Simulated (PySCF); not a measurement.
## Run report: CH5BGeO, property calculation

CH5BGeO, computed with BP86/def2-TZVP, RKS (PySCF 2.14.0).

The geometry comes from this level: PBE0-D4/def2-TZVP.

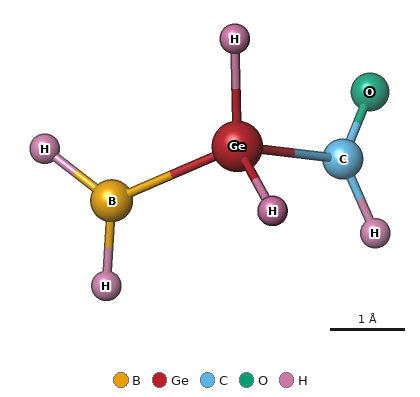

Fig. 1: The structure (ball-and-stick view, seen at a tilt). Sticks mark near contacts.

**Input (input.py)**
```python
import numpy
from pyscf import gto, scf, dft, lo

mol = gto.M(
    atom='''
B       -0.961500       1.346800      -0.431300
Ge       0.739100       0.233600      -0.157300
C        0.136900      -1.567100       0.540000
O        0.054500      -2.542700      -0.147600
H       -1.354200       1.631800      -1.521100
H       -1.605300       1.676900       0.519000
H        1.619500       0.818700       0.965600
H        1.590500      -0.027500      -1.406800
H       -0.130800      -1.616800       1.622200
''',
    basis='def2-tzvp',
    max_memory=40,
    verbose=3,
)

myscf = dft.RKS(mol, xc='bp86')
myscf.conv_tol = 1e-08
myscf.max_cycle = 60
myscf.grids.level = 4
myscf.direct_scf_tol = 1e-10
myscf.kernel()

etot = myscf.e_tot
print('E = %.10f Eh' % etot)
dip = myscf.dip_moment()
pop, q = myscf.mulliken_pop()
quad = myscf.quad_moment()
occ = myscf.mo_coeff[:, myscf.mo_occ > 0]
iaos = lo.vec_lowdin(lo.iao.iao(mol, occ), myscf.get_ovlp())
c = iaos.T @ myscf.get_ovlp() @ occ
pop_iao, q_iao = scf.hf.mulliken_pop(lo.iao.reference_mol(mol), (c * myscf.mo_occ[myscf.mo_occ > 0]) @ c.T, numpy.eye(c.shape[0]), verbose=0)
print('IAO charges', numpy.round(q_iao, 4))
```

Launch command:
```bash
OMP_NUM_THREADS=1 python input.py
```

**The program's output**
```
converged SCF energy = -2218.44139570647
E = -2218.4413957065 Eh
Dipole moment(X, Y, Z, Debye): -0.08069,  1.41055,  1.08133
 ** Mulliken pop  **
pop of  0 B 1s            0.91634
pop of  0 B 2s            1.05339
pop of  0 B 3s            0.54926
pop of  0 B 4s            0.61613
pop of  0 B 5s            0.04085
pop of  0 B 2px           0.32254
pop of  0 B 2py           0.13027
pop of  0 B 2pz           0.46996
pop of  0 B 3px           0.27514
pop of  0 B 3py           0.12480
pop of  0 B 3pz           0.38806
pop of  0 B 4px           0.03911
pop of  0 B 4py           0.01338
pop of  0 B 4pz           0.04579
pop of  0 B 3dxy          0.00156
pop of  0 B 3dyz          0.00211
pop of  0 B 3dz^2         0.00535
pop of  0 B 3dxz          0.00617
pop of  0 B 3dx2-y2       0.00086
pop of  0 B 4dxy         -0.00008
pop of  0 B 4dyz          0.00221
pop of  0 B 4dz^2         0.00003
pop of  0 B 4dxz          0.00645
pop of  0 B 4dx2-y2       0.00585
pop of  0 B 4f-3         -0.00044
pop of  0 B 4f-2          0.00056
pop of  0 B 4f-1          0.00055
pop of  0 B 4f+0          0.00058
pop of  0 B 4f+1          0.00147
pop of  0 B 4f+2          0.00024
pop of  0 B 4f+3          0.00061
pop of  1 Ge 1s           1.99961
pop of  1 Ge 2s           2.00287
pop of  1 Ge 3s           1.17514
pop of  1 Ge 4s           0.77992
pop of  1 Ge 5s           0.92720
pop of  1 Ge 6s           0.53729
pop of  1 Ge 2px          1.99252
pop of  1 Ge 2py          1.99246
pop of  1 Ge 2pz          1.99255
pop of  1 Ge 3px          1.49108
pop of  1 Ge 3py          1.48934
pop of  1 Ge 3pz          1.48895
pop of  1 Ge 4px          0.50888
pop of  1 Ge 4py          0.50885
pop of  1 Ge 4pz          0.51215
pop of  1 Ge 5px          0.54905
pop of  1 Ge 5py          0.51927
pop of  1 Ge 5pz          0.50988
pop of  1 Ge 6px          0.29617
pop of  1 Ge 6py          0.24817
pop of  1 Ge 6pz          0.32456
pop of  1 Ge 3dxy         1.76173
pop of  1 Ge 3dyz         1.76187
pop of  1 Ge 3dz^2        1.76143
pop of  1 Ge 3dxz         1.76241
pop of  1 Ge 3dx2-y2      1.76083
pop of  1 Ge 4dxy         0.21724
pop of  1 Ge 4dyz         0.21794
pop of  1 Ge 4dz^2        0.21776
pop of  1 Ge 4dxz         0.21892
pop of  1 Ge 4dx2-y2      0.21725
pop of  1 Ge 5dxy         0.03200
pop of  1 Ge 5dyz         0.02682
pop of  1 Ge 5dz^2        0.02656
pop of  1 Ge 5dxz         0.03567
pop of  1 Ge 5dx2-y2      0.02644
pop of  1 Ge 6dxy         0.01415
pop of  1 Ge 6dyz         0.01411
pop of  1 Ge 6dz^2        0.01164
pop of  1 Ge 6dxz         0.03211
pop of  1 Ge 6dx2-y2      0.01201
pop of  1 Ge 4f-3         0.00258
pop of  1 Ge 4f-2         0.00303
pop of  1 Ge 4f-1         0.00291
pop of  1 Ge 4f+0         0.00168
pop of  1 Ge 4f+1         0.00323
pop of  1 Ge 4f+2         0.00262
pop of  1 Ge 4f+3         0.00168
pop of  2 C 1s            0.85726
pop of  2 C 2s            1.11208
pop of  2 C 3s            0.56371
pop of  2 C 4s            0.66031
pop of  2 C 5s            0.11904
pop of  2 C 2px           0.30357
pop of  2 C 2py           0.46709
pop of  2 C 2pz           0.46688
pop of  2 C 3px           0.33585
pop of  2 C 3py           0.35324
pop of  2 C 3pz           0.37917
pop of  2 C 4px           0.10241
pop of  2 C 4py           0.04751
pop of  2 C 4pz           0.07549
pop of  2 C 3dxy          0.00472
pop of  2 C 3dyz          0.01035
pop of  2 C 3dz^2         0.01158
pop of  2 C 3dxz          0.00254
pop of  2 C 3dx2-y2       0.00667
pop of  2 C 4dxy          0.01858
pop of  2 C 4dyz          0.01327
pop of  2 C 4dz^2         0.03677
pop of  2 C 4dxz          0.00781
pop of  2 C 4dx2-y2       0.01547
pop of  2 C 4f-3          0.00133
pop of  2 C 4f-2          0.00199
pop of  2 C 4f-1          0.00359
pop of  2 C 4f+0          0.00122
pop of  2 C 4f+1          0.00032
pop of  2 C 4f+2          0.00182
pop of  2 C 4f+3          0.00167
pop of  3 O 1s            0.79441
pop of  3 O 2s            1.17467
pop of  3 O 3s            0.62184
pop of  3 O 4s            0.89175
pop of  3 O 5s            0.33900
pop of  3 O 2px           0.53209
pop of  3 O 2py           0.65173
pop of  3 O 2pz           0.70045
pop of  3 O 3px           0.53070
pop of  3 O 3py           0.57156
pop of  3 O 3pz           0.62892
pop of  3 O 4px           0.24664
pop of  3 O 4py           0.20151
pop of  3 O 4pz           0.25429
pop of  3 O 3dxy          0.00067
pop of  3 O 3dyz          0.00151
pop of  3 O 3dz^2         0.00060
pop of  3 O 3dxz          0.00034
pop of  3 O 3dx2-y2       0.00090
pop of  3 O 4dxy          0.00660
pop of  3 O 4dyz          0.00517
pop of  3 O 4dz^2         0.00567
pop of  3 O 4dxz          0.00332
pop of  3 O 4dx2-y2       0.00418
pop of  3 O 4f-3          0.00011
pop of  3 O 4f-2          0.00039
pop of  3 O 4f-1          0.00055
pop of  3 O 4f+0          0.00016
pop of  3 O 4f+1          0.00001
pop of  3 O 4f+2          0.00024
pop of  3 O 4f+3          0.00021
pop of  4 H 1s            0.26220
pop of  4 H 2s            0.49817
pop of  4 H 3s            0.20302
pop of  4 H 2px           0.00250
pop of  4 H 2py           0.00105
pop of  4 H 2pz           0.00500
pop of  5 H 1s            0.26254
pop of  5 H 2s            0.49794
pop of  5 H 3s            0.20926
pop of  5 H 2px           0.00301
pop of  5 H 2py           0.00114
pop of  5 H 2pz           0.00437
pop of  6 H 1s            0.23477
pop of  6 H 2s            0.52454
pop of  6 H 3s            0.22081
pop of  6 H 2px           0.00259
pop of  6 H 2py           0.00210
pop of  6 H 2pz           0.00302
pop of  7 H 1s            0.23651
pop of  7 H 2s            0.52885
pop of  7 H 3s            0.21383
pop of  7 H 2px           0.00250
pop of  7 H 2py           0.00142
pop of  7 H 2pz           0.00371
pop of  8 H 1s            0.27083
pop of  8 H 2s            0.49656
pop of  8 H 3s            0.12275
pop of  8 H 2px           0.00326
pop of  8 H 2py           0.00335
pop of  8 H 2pz           0.01324
 ** Mulliken atomic charges  **
charge of    0B =     -0.01910
charge of    1Ge =      0.00744
charge of    2C =      0.01666
charge of    3O =     -0.17017
charge of    4H =      0.02807
charge of    5H =      0.02174
charge of    6H =      0.01218
charge of    7H =      0.01317
charge of    8H =      0.09001
Traceless quadrupole moment (Debye*A):

IAO charges [-0.1839  0.3563  0.0753 -0.3148  0.0399  0.0349 -0.0564 -0.0577  0.1064]
```

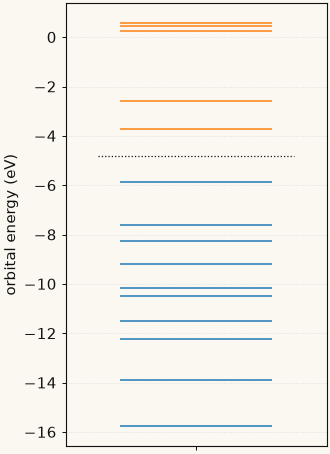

Fig. 2: Orbital energies near the frontier; the dotted line parts filled from empty levels, and levels within 0.02 eV of each other stand side by side. Highest filled −5.89 eV, lowest empty −3.71 eV, 2.18 eV apart.

**Results in brief**

| quantity | value |
| --- | --- |
| outcome | converged |
| total energy | −2218.441396 hartree |
| basis functions | 171 |
| HOMO | −5.89 eV |
| LUMO | −3.71 eV |
| dipole moment | 1.78 D |
| hardware | 1 thread of Arm Neoverse V2, 24 GiB of memory available, shared host |
| wall time | 78 s |
| peak memory | 0.14 GiB |
